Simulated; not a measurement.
Tl: band-structure calculation (part 1 of 2)

Tl (slab, 4 atoms in the cell), computed with DFT PBE, spin-orbit coupling, plane waves, PAW.

It belongs to a series of runs on one base structure; here: bands of the relaxed slab with spin-orbit coupling. Figures and captions count atoms from 1; the log counts them from 0 in places.

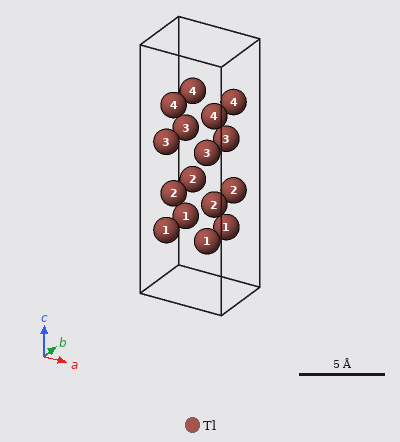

The input geometry (spheres-only view of the 2 × 2 repeat of the cell, with the vacuum cut short, seen slightly off an axis; atoms are numbered from 1 in the order of the input).

### Key numbers

| quantity | value |
| --- | --- |
| outcome | converged |
| electrons treated | 52 |
| free energy | −45919.5293 eV |
| work function, top face | 3.61 eV |
| work function, bottom face | 3.61 eV |
| Fermi energy | 2.426 eV |
| gap on the k-point mesh | none (metallic) |
| net moment of the cell | 0.00 μB |
| integrated absolute moment | 0.00 μB |
| work function (upper face) | 3.61 eV |
| largest force (length of the vector) | 0.048 eV/Å |
| hardware | 2 threads of Arm Neoverse V1, 24 GiB of memory available, shared host |
| wall time | 3.3 min (CPU time 6.6 min) |
| peak memory | 1.5 GiB |

### Remarks

Warnings of the run: the exchange-correlation potential is rough where the density is thin.

### Input file
```yaml
crystal:
  lattice:
    - [3.612429659, 0.0, 0.0]
    - [-1.8062148295, 3.1284558541, 0.0]
    - [0.0, 0.0, 23.3479017896]
  atoms:
    - { symbol: Tl, position: [0.3333333333, 0.6666666667, 0.3257877271] }
    - { symbol: Tl, position: [0.6666666667, 0.3333333333, 0.443724405] }
    - { symbol: Tl, position: [0.3333333333, 0.6666666667, 0.5562755947] }
    - { symbol: Tl, position: [0.6666666667, 0.3333333333, 0.6742122732] }
basis:
  ecutwfc: 420
kpoints:
  mp_grid: { grid: [12, 12, 1] }
  band_path:
    path:
      - [0.5, 0, 0]
      - [0, 0, 0]
      - [0.3333333333333, 0.3333333333333, 0]
      - [0.5, 0, 0]
    npoints: 12
hamiltonian:
  xc: pbe
scf:
  occupations: { method: gaussian, width: 0.1 }
  n_extra_bands: 28
output:
  forces: true
  eigenvalues: true
  populations: true
  fatbands: true
  write_density: true
  write_potential: true
  elf: true
  volumetric_format: npy
magnetization:
  noncollinear: true
  spin_orbit: true
efield:
  axis: 3
  dipole_correction: true
  ramp_width: 0.04
```

Command:
```bash
dft run input.yaml --threads 2 --pin off --max-ram 5632MiB --backend cpu --events-out ev --progress --plain --runs-dir out
```

### Log
```
scf.n_extra_bands = 28 over 52 filled bands (N_el = 52.0): the run solves 80 bands
Engine: dft, aarch64-unknown-linux-gnu
Pseudopotentials: kind: paw_fr
Pseudopotential: Tl, paw_fr, valence charge 13, recommended cutoff 420 eV (normal), Tl.paw#standard-fr
Functional definition: PBE
  parameter kappa = 0.804
  parameter beta = 0.06672455060314922
  exchange = pbe_x(kappa = kappa, mu = beta*pi^2/3)
  correlation = pbe_c(beta = beta)
non-collinear run that drives no moment, with spin-orbit: no starting moment large enough to seed its density (crystal.atoms[].spin), no starting occupations that ask for one, no magnetisation constraint and no magnetic field, so the semilocal B_xc is pinned to zero
Crystal: 4 atoms, lattice volume = 263.862 Å³
Basis set: ecut = 420 eV, 5095 PW (Γ), exchange–correlation on 50×50×320 points (8 copies of the dense FFT grid, shifted against one another)
Bands: 80, of which v1, the nominal top of the filled ones, is band 52 counted from 1 (51 counted from 0)
Symmetry: 6 space group operations + 6 with time reversal
k-points: 19 of 144 (time reversal used)
Projection manifold: j_resolved (fully-relativistic pseudo-atomic orbitals)
Non-local potential: Tl, projectors of the file, l = 0: 2, l = 1: 4, l = 2: 4, l = 3: 2
PAW form: soft (Blöchl's): semilocal exchange-correlation on the pseudo side does not see the compensation charge
PAW one-centre angular grid: Tl, 590 points (default); XC on 64 Gauss nodes
Initial density: superposition of atomic densities (neutral atoms: chi_scale 0, normalization atom)
Initial wavefunctions: pseudopotential atomic-orbital guess
Functional: x = pbe(κ = 0.804, μ = 0.2195149727645171), c = pbe(β = 0.06672455060314922)
iter 1 solved again at ethr=2.15e-3 eV; its pass at ethr=3.10e-3 eV (dr2=1.12e0 eV) is discarded
SCF iter   1: F=—  HF=-45919.710515 eV  |F-HF|=—  |Δ(HF+E_count)|=         —  Δρ=7.76e-3  dr2=1.21e0  dr2_m=0.00e0 (ungated)  ethr=2.15e-3  |M|=0.00e0 ∫|m|=0.00e0 μB  |m|>n=0.0e0 m-floor=0.0e0 τ_xc=0.0e0  β_m=1.00  p=0.000 e·Å  D=8.92e-14 V/Å  ΔV_dip=-0.00 eV  dr2_dipole=1.57e-10  V_vac-E_F(+/−)=5.01/5.01 eV  ⟨swp⟩=5.8  Hψ=9740  notcnv=0
efield: sawtooth ramp at fractional position 0.9800 (placed from the atoms, in the widest stretch of the axis that holds none; the zero of the levels goes with the place), width 0.0400; the density the first Hamiltonian is built on has a dipole p = 0.000 e·Å; the dipole correction subtracts the counter field D = 8.92e-14 V/Å, which shifts the + side's vacuum level by -0.00 eV against the − side's; the planar-averaged density in the ramp window peaks in size at 6.5e-8 e/Å³
preconditioner: auto → LDOS  [metal: Δε(μ)=0.080 eV  Ē_g=14.361 eV  σ=0.100 eV  W_gap=0.43  n_scr=44 (ndim 8)  ℏωp=16.5 eV  f_vac=0.479  D(μ)=1.68/eV (n_scr^D=6)  β→1.0]
spin=Noncollinear: LDOS preconditioning applied to the charge; magnetization (m_x, m_y, m_z) channels mix plain (no charge-response kernel on spin).
SCF iter   2: F=—  HF=-45919.596492 eV  |F-HF|=—  |Δ(HF+E_count)|=   1.14e-1  Δρ=7.30e-3  dr2=4.29e-1  dr2_m=0.00e0 (ungated)  ethr=2.15e-3  |M|=0.00e0 ∫|m|=0.00e0 μB  |m|>n=0.0e0 m-floor=0.0e0 τ_xc=0.0e0  β_m=0.84  p=-0.000 e·Å  D=-3.80e-6 V/Å  ΔV_dip=0.00 eV  dr2_dipole=1.75e-10  V_vac-E_F(+/−)=3.21/3.21 eV  ⟨swp⟩=3.1  Hψ=3532  notcnv=0  defer=264
SCF iter   3: F=—  HF=-45919.535505 eV  |F-HF|=—  |Δ(HF+E_count)|=   6.10e-2  Δρ=2.10e-3  dr2=3.66e-2  dr2_m=0.00e0 (ungated)  ethr=8.24e-4  |M|=0.00e0 ∫|m|=0.00e0 μB  |m|>n=0.0e0 m-floor=0.0e0 τ_xc=0.0e0  β_m=0.74  p=-0.000 e·Å  D=-5.63e-6 V/Å  ΔV_dip=0.00 eV  dr2_dipole=1.22e-9  V_vac-E_F(+/−)=3.75/3.75 eV  ⟨swp⟩=2.0  Hψ=2370  notcnv=0  defer=373
SCF iter   4: F=—  HF=-45919.529360 eV  |F-HF|=—  |Δ(HF+E_count)|=   6.14e-3  Δρ=5.35e-4  dr2=1.13e-3  dr2_m=0.00e0 (ungated)  ethr=7.05e-5  |M|=0.00e0 ∫|m|=0.00e0 μB  |m|>n=0.0e0 m-floor=0.0e0 τ_xc=0.0e0  β_m=0.69  p=0.000 e·Å  D=7.90e-7 V/Å  ΔV_dip=-0.00 eV  dr2_dipole=2.95e-9  V_vac-E_F(+/−)=3.61/3.61 eV  ⟨swp⟩=2.0  Hψ=2134  notcnv=0  defer=373
SCF iter   5: F=—  HF=-45919.529243 eV  |F-HF|=—  |Δ(HF+E_count)|=   1.17e-4  Δρ=1.82e-4  dr2=7.32e-5  dr2_m=0.00e0 (ungated)  ethr=2.17e-6  |M|=0.00e0 ∫|m|=0.00e0 μB  |m|>n=0.0e0 m-floor=0.0e0 τ_xc=0.0e0  β_m=0.71  p=-0.000 e·Å  D=-1.77e-6 V/Å  ΔV_dip=0.00 eV  dr2_dipole=1.85e-10  V_vac-E_F(+/−)=3.61/3.61 eV  ⟨swp⟩=2.0  Hψ=2102  notcnv=0  defer=373
SCF iter   6: F=—  HF=-45919.529334 eV  |F-HF|=—  |Δ(HF+E_count)|=   9.05e-5  Δρ=4.78e-5  dr2=5.62e-6  dr2_m=0.00e0 (ungated)  ethr=1.41e-7  |M|=0.00e0 ∫|m|=0.00e0 μB  |m|>n=0.0e0 m-floor=0.0e0 τ_xc=0.0e0  β_m=0.78  p=0.000 e·Å  D=4.24e-7 V/Å  ΔV_dip=-0.00 eV  dr2_dipole=9.02e-11  V_vac-E_F(+/−)=3.61/3.61 eV  ⟨swp⟩=2.6  Hψ=2385  notcnv=0  defer=402
SCF iter   7: F=—  HF=-45919.529340 eV  |F-HF|=—  |Δ(HF+E_count)|=   6.49e-6  Δρ=1.46e-5  dr2=1.43e-6  dr2_m=0.00e0 (ungated)  ethr=1.08e-8  |M|=0.00e0 ∫|m|=0.00e0 μB  |m|>n=0.0e0 m-floor=0.0e0 τ_xc=0.0e0  β_m=0.68  p=-0.000 e·Å  D=-5.33e-7 V/Å  ΔV_dip=0.00 eV  dr2_dipole=1.17e-10  V_vac-E_F(+/−)=3.61/3.61 eV  ⟨swp⟩=2.1  Hψ=1966  notcnv=0  defer=402
SCF iter   8: F=-45919.529340 eV  HF=-45919.529340 eV  |F-HF|=5.48e-8  |Δ(HF+E_count)|=   1.03e-7  Δρ=3.73e-6  dr2=3.76e-8  dr2_m=0.00e0 (ungated)  ethr=1.92e-10  |M|=0.00e0 ∫|m|=0.00e0 μB  |m|>n=0.0e0 m-floor=0.0e0 τ_xc=0.0e0  p=0.000 e·Å  D=1.27e-7 V/Å  ΔV_dip=-0.00 eV  dr2_dipole=1.43e-12  V_vac-E_F(+/−)=3.61/3.61 eV  ⟨swp⟩=19.4  Hψ=14146  notcnv=0
SCF 1 converged in 8 iterations: F = -45919.529340 eV  dr2 = 3.76e-8
  greatest PAW one-centre occupation: 0.962 electrons in one spin orbital (limit 2), on the Tl atom at site 3 (counted from 0), in its partial waves of l = 2
NSCF: frozen V_eff on 37 k-points
efield: sawtooth ramp at fractional position 0.9800 (kept from the solve that this one continues, or follows in the run), width 0.0400; the density the first Hamiltonian is built on has a dipole p = 0.000 e·Å; the dipole correction subtracts the counter field D = 1.27e-7 V/Å, which shifts the + side's vacuum level by -0.00 eV against the − side's; the planar-averaged density in the ramp window peaks in size at 4.4e-7 e/Å³
WARN: The output density's exchange-correlation potential varies sharply where the density is thin. Do not read a vacuum level from v_tot or v_xc, or from such a field of the output density. On a cell that repeats whose density bears no net charge and no dipole along the vacuum's axis use v_es (v_loc + v_h of the components); under efield.dipole_correction with no amplitude use v_es + v_field, which holds any external_charges[].barrier, or the levels of the report's work_function block, which leave it out; under a non-zero efield.amplitude the vacuum is tilted and has no level; on a cell that repeats and bears such a dipole with no correction it is tilted too, and efield.dipole_correction with no amplitude gives each side of its ramp a level where efield: is served; in a cell that repeats whose density bears a net charge (total_charge, or a fill off its count) it is curved and has none; of a slab under crystal.periodic whose density bears no net charge use v_es, which has a level on each side, short of where the two are joined; of another it falls or rises all the way out and has none; of a slab beside external_charges read slab_vacuum_level instead, which it has where they leave it neutral. The grid or the basis barely resolves most such structure, and the values can differ between equally converged runs; as a rule a tighter scf.convergence.dr2_threshold does not remove it. Where the density itself ripples (under the LDA too) a higher basis.ecutwfc lessens it. The files hold the spikes' plane waves up to the density's cutoff. Files: v_tot_of_output_density and the like, and their columns of v_z.tsv (output.write_potential); v_xc_of_output_density and the like, and their columns of v_comp_z.tsv (output.write_potential_components). Measured: with its Gaussian average of σ = 0.25 Å subtracted twice, the exchange-correlation potential is over 0.1 eV at 939 of the grid points where the equally averaged density (valence and model cores) is under 1e-3 e/Å³, and 0.624 eV at the most among them, at an averaged density of 5.9e-8 e/Å³. The input density's (outcome.potential() and, of a run that writes arrays, v_tot and v_xc) is over 0.1 eV, so measured, at 92 points of its own thin density, 0.190 eV at the most. See output.write_potential in the manual, Limitations
SCF converged after 8 iterations
Magnetization: |M| = 0.0000 μB,  M = (+0.0000, +0.0000, +0.0000) μB
Absolute magnetization: 0.0000 μB (∫|m|)
  site 0: m = (+0.0000, +0.0000, +0.0000) μB, |m| = 0.0000 μB  (R = 1.42 Å)
  site 1: m = (+0.0000, +0.0000, +0.0000) μB, |m| = 0.0000 μB  (R = 1.38 Å)
  site 2: m = (+0.0000, +0.0000, +0.0000) μB, |m| = 0.0000 μB  (R = 1.38 Å)
  site 3: m = (+0.0000, +0.0000, +0.0000) μB, |m| = 0.0000 μB  (R = 1.42 Å)
Free energy (F): -45919.529340 eV
Harris-Foulkes:  -45919.529340 eV  (|F-HF|=5.48e-8)
Internal energy: -45919.521405 eV  (E = F + TS)
E sigma→0 (E₀):  -45919.525373 eV
Entropy (-TS):   -0.007936 eV (-1.984 meV/atom)
Fermi energy:    2.425785 eV
Dipole field:    D = -0.000001 V/Å  (p = -0.000002 e·Å, saw-weighted, corrected)
Work function:   Φ+ = 3.6072 eV   Φ− = 3.6071 eV
Levels:          The Fermi level and band energies are counted from a zero that moves with the ramp; work functions are not
```
